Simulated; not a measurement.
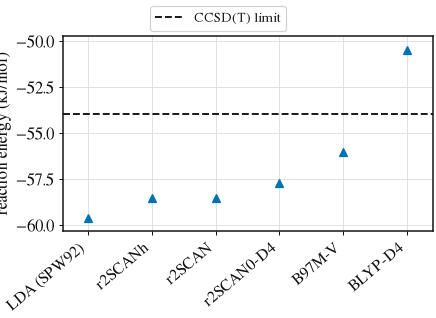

Electronic reaction energy of CH₄ClFSSn (C[S][SnH]([F])[Cl]) + CH₄Si (C[SiH]) [singlet] → C₂H₆Si (C[Si]C) [singlet] + SnH₂SClF ([F][SnH]([SH])[Cl]) (SMILES in brackets) at several levels (functionals in def2-TZVPP unless a basis is named), isolated molecules at PBE0-D4 triple-zeta geometries, minima by their frequencies, no zero-point or thermal terms. The line is frozen-core CCSD(T) at the basis limit (MP2 extrapolated from triple and quadruple zeta, plus CCSD(T) less MP2 in a smaller set). No dispersion term is added to r2SCANh and r2SCAN. Core potentials past Kr.

What range do the values span, the line included?

From −59.6 kJ/mol (LDA (SPW92)) to −50.5 kJ/mol (BLYP-D4).

Give the values.

| level | kJ/mol | less CCSD(T) limit |
| --- | --- | --- |
| LDA (SPW92) | −59.6 | −5.7 |
| r2SCANh | −58.5 | −4.6 |
| r2SCAN | −58.5 | −4.6 |
| r2SCAN0-D4 | −57.7 | −3.8 |
| B97M-V | −56.0 | −2.1 |
| BLYP-D4 | −50.5 | 3.5 |
| CCSD(T) limit | −53.9 | 0.0 |

Known limits of this run: outer-core shells are correlated without core-valence functions, which makes the correlated values less sure; spin-orbit coupling is left out, and with Sn it can shift these values; one conformer of each flexible molecule.
